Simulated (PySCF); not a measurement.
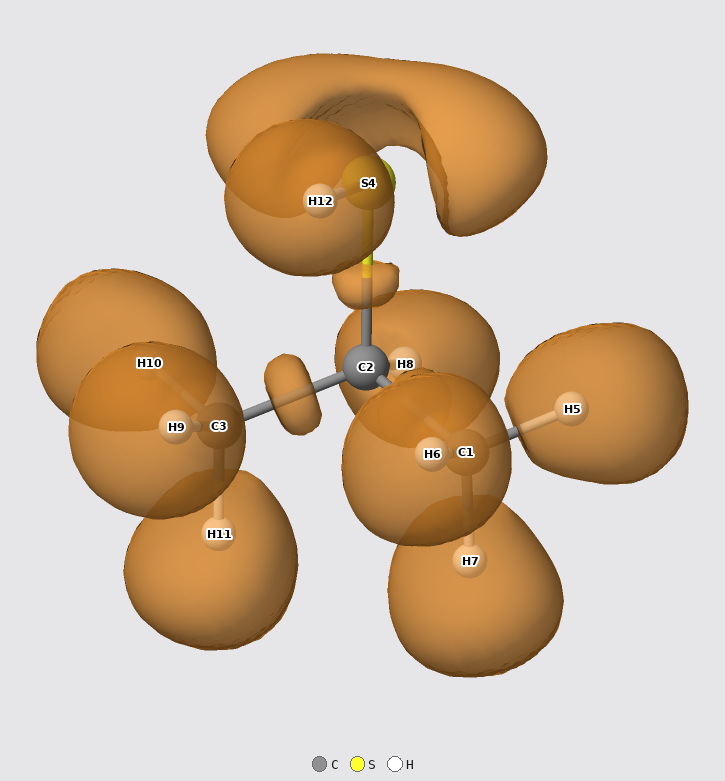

*C3H8S (SMILES CC(C)S). Isosurface of the electron localisation function at 0.85 (orange), seen at a tilt. Core shells and regions of very low density are left out.*

Geometry: PBE0-D3(BJ)/def2-SVP.

The calculation used PBE0/pcSseg-1, SCF density, in a chloroform solvent model, non-relativistic in PySCF 2.14.0.

```yaml
atoms:
  - { symbol: C, position_ang: [-1.1414, -0.7311, 0.1360] }
  - { symbol: C, position_ang: [0.1166, -0.1513, 0.7621] }
  - { symbol: C, position_ang: [1.1947, 0.1593, -0.2638] }
  - { symbol: S, position_ang: [-0.2541, 1.2971, 1.8212] }
  - { symbol: H, position_ang: [-1.8967, -0.9642, 0.8995] }
  - { symbol: H, position_ang: [-1.5876, -0.0168, -0.5751] }
  - { symbol: H, position_ang: [-0.9087, -1.6541, -0.4204] }
  - { symbol: H, position_ang: [0.5171, -0.8735, 1.4941] }
  - { symbol: H, position_ang: [0.8365, 0.9052, -0.9922] }
  - { symbol: H, position_ang: [2.0980, 0.5622, 0.2152] }
  - { symbol: H, position_ang: [1.4705, -0.7488, -0.8249] }
  - { symbol: H, position_ang: [-0.7255, 2.0838, 0.8277] }
```

> Identify the bonds, lone pairs and shells in this picture.

The surface consists of two regions between bonded C–C atoms (shared pairs), one region between bonded C–S atoms (shared pairs), eight regions around hydrogen nuclei and one region wrapped around S (its lone pairs, merged into a ring or cap). Along the contacts the grid gives the following. C–C (1.52 Å): the ELF peaks at about 0.95 between the atoms: a shared electron pair. C–S (1.83 Å): the ELF peaks at about 0.90 between the atoms: a shared electron pair.

Cost: the PBE0/pcSseg-1 NMR shielding run behind this (12 atoms in its input) took 7 s on one thread of AMD EPYC 9R45, with a peak memory of 0.63 GiB. The host was shared with other jobs.
